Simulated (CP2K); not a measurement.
# C4H5Cl (SMILES C=C1CC1Cl) at PM3

What is the energy change on altering one bond length of C4H5Cl at PM3? 

Program for the calculation: CP2K 2026.2.

1 further run of the same task is left out (set aside as unsound or not needed).

### 1 Starting point

C4H5Cl has 10 atoms, charge 0, and is taken as a singlet. As SMILES, `C=C1CC1Cl`. Geometry: relaxed at GFN2-xTB.

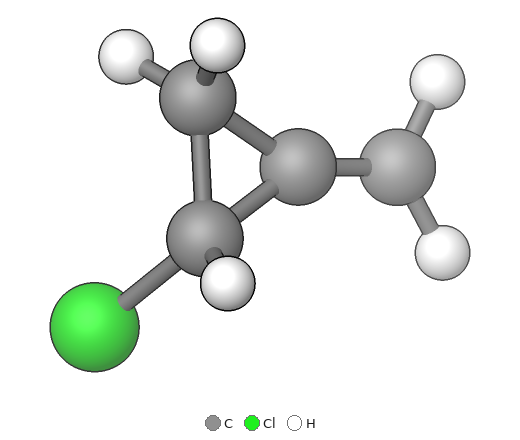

The structure, seen from a chosen angle (carbon grey, chlorine green, hydrogen white).

### 2 A single-point energy at PM3

molecule.xyz

```xyz
10

C     -1.113210     0.438230     1.204180
C     -0.207870     0.080010     0.331430
C      0.617740    -0.969750    -0.276320
C      0.651810     0.453800    -0.789890
Cl    -0.086860     0.807260    -2.356660
H     -1.482180     1.449640     1.250350
H     -1.525210    -0.264930     1.909570
H      0.124810    -1.717410    -0.882770
H      1.487900    -1.338630     0.248740
H      1.533080     1.061790    -0.638630
```

mol.inp

```
&FORCE_EVAL
  METHOD Quickstep
  &DFT
    # Quickstep
    &QS
      METHOD PM3
      EPS_DEFAULT 1.0E-10
      &SE
        &COULOMB
          CUTOFF [angstrom] 50
          RC_RANGE [angstrom] 0
        &END COULOMB
        &EXCHANGE
          CUTOFF [angstrom] 50
          RC_RANGE [angstrom] 0
        &END EXCHANGE
      &END SE
    &END QS
    # no periodic images
    &POISSON
      PERIODIC NONE
      POISSON_SOLVER ANALYTIC
    &END POISSON
    &SCF
      SCF_GUESS ATOMIC
      EPS_SCF 1.0E-06
      MAX_SCF 150
      ADDED_MOS 2
      &DIAGONALIZATION
        ALGORITHM STANDARD
      &END DIAGONALIZATION
      &MIXING
        METHOD DIRECT_P_MIXING
        ALPHA 0.4
      &END MIXING
    &END SCF
    &PRINT
      &MOMENTS
        PERIODIC F
        REFERENCE COM
        MAX_MOMENT 1
      &END MOMENTS
      &MO ON
        ENERGIES T
        OCCUPATION_NUMBERS T
        NDIGITS 6
        &EACH
          QS_SCF 0
        &END EACH
        ADD_LAST NUMERIC
      &END MO
      &HIRSHFELD OFF
      &END HIRSHFELD
    &END PRINT
  &END DFT
  # structure
  &SUBSYS
    # vacuum box
    &CELL
      ABC 13.1 13.2 14.3
      PERIODIC NONE
    &END CELL
    &TOPOLOGY
      COORD_FILE_NAME molecule.xyz
      COORD_FILE_FORMAT XYZ
      &CENTER_COORDINATES
      &END CENTER_COORDINATES
    &END TOPOLOGY
  &END SUBSYS
&END FORCE_EVAL

&GLOBAL
  PROJECT mol
  RUN_TYPE ENERGY
  PRINT_LEVEL MEDIUM
&END GLOBAL
```

The run is started by

```sh
$ OMP_NUM_THREADS=1 cp2k.psmp -i mol.inp > mol.out 2>&1
```

Log:

```text
CP2K| version string:                                       CP2K version 2026.2
[...]
 GLOBAL| Method name                                                        CP2K
[...]
 GLOBAL| Run type                                                         ENERGY
[...]
                             - Atoms:                                         10
[...]
                             - Spherical basis functions:                     25
[...]
 Number of electrons:                                                         28
[...]
     1 P_Mix/Diag. 0.40E+00    0.0     0.73014631       -24.6192530124 -2.46E+01
[...]
    17 DIIS/Diag.  0.14E-06    0.0     0.00000044       -31.8216446942 -6.08E-12
  *** SCF run converged in    17 steps ***
  Core-core repulsion energy [eV]:                           1924.98393153212191
  Core Hamiltonian energy [eV]:                             -1296.71132617076569
  Two-electron integral energy [eV]:                        -2988.36718816459825
  Electronic energy [eV]:                                   -2790.89492025306481
  Total energy [eV]:                                         -865.91098872094301
  Atomic reference energy [eV]:                               867.67709292801339
  Heat of formation [kcal/mol]:                                40.72733377008530
[...]
 SE_DIPOLE| Moment [Debye]         -0.34189492       0.37382381      -1.19425130
 SE_DIPOLE| Derivative [a.u.]       0.00000000       0.00000000       0.00000000
 ENERGY| Total FORCE_EVAL ( QS ) energy [hartree]            -31.821644694204366
[...]
```

It took 1.1 s on 1 thread of AMD EPYC 7R43 (Zen 3), shared host; peak memory 0.18 GiB.

### 3 The distorted shape, same level

molecule.xyz

```xyz
10

C     -1.039363     0.402894     1.360814
C     -0.134023     0.044674     0.488064
C      0.691587    -1.005086    -0.119686
C      0.725657     0.418464    -0.633256
Cl    -0.086860     0.807260    -2.356660
H     -1.408333     1.414304     1.406984
H     -1.451363    -0.300266     2.066204
H      0.198657    -1.752746    -0.726136
H      1.561747    -1.373966     0.405374
H      1.606927     1.026454    -0.481996
```

calc.inp

```
&force_eval
  method QUICKSTEP
  &dft
    charge 0
    multiplicity 1
    &qs
      method PM3
      eps_default 1.0E-10
      &se
        &coulomb
          cutoff [angstrom] 50
          rc_range [angstrom] 0
        &end coulomb
        &exchange
          cutoff [angstrom] 50
          rc_range [angstrom] 0
        &end exchange
      &end se
    &end qs
    &poisson
      periodic NONE
      poisson_solver ANALYTIC
    &end poisson
    &scf
      scf_guess ATOMIC
      eps_scf 1.0E-06
      max_scf 150
      added_mos 2
      &diagonalization
        algorithm STANDARD
      &end diagonalization
      &mixing
        method DIRECT_P_MIXING
        alpha 0.4
      &end mixing
    &end scf
    &print
      &moments
        periodic F
        reference COM
        max_moment 1
      &end moments
      &mo ON
        energies T
        occupation_numbers T
        ndigits 6
        &each
          qs_scf 0
        &end each
        add_last NUMERIC
      &end mo
      &hirshfeld OFF
      &end hirshfeld
    &end print
  &end dft
  &subsys
    &cell
      abc [angstrom] 13.1 13.2 14.4
      periodic NONE
    &end cell
    &topology
      coord_file_name molecule.xyz
      coord_file_format XYZ
      &center_coordinates
      &end center_coordinates
    &end topology
  &end subsys
&end force_eval

&global
  project_name calc
  run_type ENERGY
  print_level MEDIUM
&end global
```

The run is started by

```sh
$ OMP_NUM_THREADS=1 cp2k.psmp calc.inp > calc.out
```

Log:

```text
CP2K| version string:                                       CP2K version 2026.2
[...]
 GLOBAL| Method name                                                        CP2K
[...]
 GLOBAL| Run type                                                         ENERGY
[...]
                             - Atoms:                                         10
[...]
                             - Spherical basis functions:                     25
[...]
 Number of electrons:                                                         28
[...]
     1 P_Mix/Diag. 0.40E+00    0.0     0.72703479       -24.6867872764 -2.47E+01
[...]
    20 DIIS/Diag.  0.11E-06    0.0     0.00000036       -31.8096114480 -3.65E-12
  *** SCF run converged in    20 steps ***
  Core-core repulsion energy [eV]:                           1888.32623674006845
  Core Hamiltonian energy [eV]:                             -1295.86444856248318
  Two-electron integral energy [eV]:                        -2916.09067123674913
  Electronic energy [eV]:                                   -2753.90978418085797
  Total energy [eV]:                                         -865.58354744078929
  Atomic reference energy [eV]:                               867.67709292801339
  Heat of formation [kcal/mol]:                                48.27830967146974
[...]
 SE_DIPOLE| Moment [Debye]         -0.44901869       0.47034822      -1.58416922
 SE_DIPOLE| Derivative [a.u.]       0.00000000       0.00000000       0.00000000
 ENERGY| Total FORCE_EVAL ( QS ) energy [hartree]            -31.809611448049750
[...]
```

Run time: 1.1 s. Hardware: 1 thread of AMD EPYC 7R43 (Zen 3), shared host; peak memory 0.18 GiB.

### 4 Results

Level: PM3.

| quantity | value |
| --- | --- |
| first shape: total energy | -31.82164 Eh |
| first shape: dipole moment | 1.30 D |
| first shape: HOMO energy | -10.27 eV |
| first shape: LUMO energy | 0.49 eV |
| first shape: HOMO–LUMO gap | 10.76 eV |
| first shape: heat of formation | 40.7 kcal/mol |
| distorted shape: total energy | -31.80961 Eh |
| distorted shape: dipole moment | 1.71 D |
| distorted shape: HOMO energy | -10.40 eV |
| distorted shape: LUMO energy | -0.10 eV |
| distorted shape: HOMO–LUMO gap | 10.30 eV |
| distorted shape: heat of formation | 48.3 kcal/mol |
| energy change with the C4–Cl5 bond stretched from 1.768 to 1.945 Å | 0.327 eV |

**Reading.** With the C4–Cl5 bond stretched from 1.768 to 1.945 Å the energy rises by 0.33 eV (7.6 kcal/mol). The first shape isn't relaxed at this level, so the change isn't measured from a minimum.
